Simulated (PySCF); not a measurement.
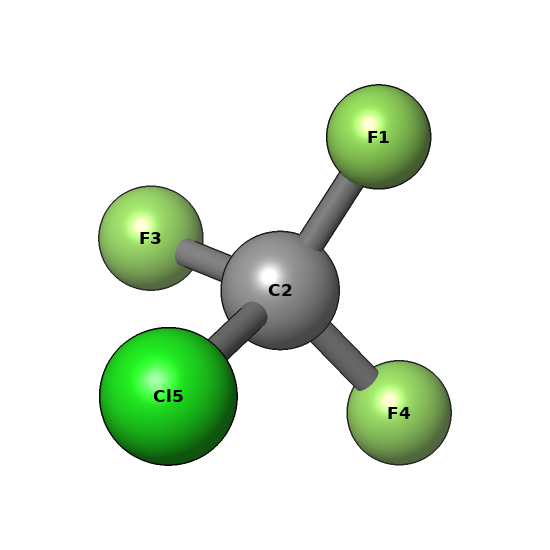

The geometry was computed by an optimisation with GFN2-xTB. No frequency run is at hand to confirm it as a minimum. Method: B3LYP/pcJ-1 indirect spin-spin coupling, non-relativistic, gas phase (PySCF 2.14.0). Isotopes: 13C, 19F.

Give the spin–spin coupling constants of these pairs, with the number of bonds between them: F1/C2, C2/F4, C2/F3, F1/F4, F1/F3, F3/F4.

```csv
pair,bonds apart,J (Hz)
"F1, C2",1,−397.8
"C2, F4",1,−397.8
"C2, F3",1,−397.7
"F1, F4",2,−17.7
"F1, F3",2,−17.5
"F3, F4",2,−17.7
```

Density functionals are unreliable for couplings to fluorine, so those rows may be far off.

Time and hardware: the B3LYP/pcJ-1 indirect spin-spin coupling run behind this (5 atoms in its input) took 9.9 s on one thread (processor not recorded).
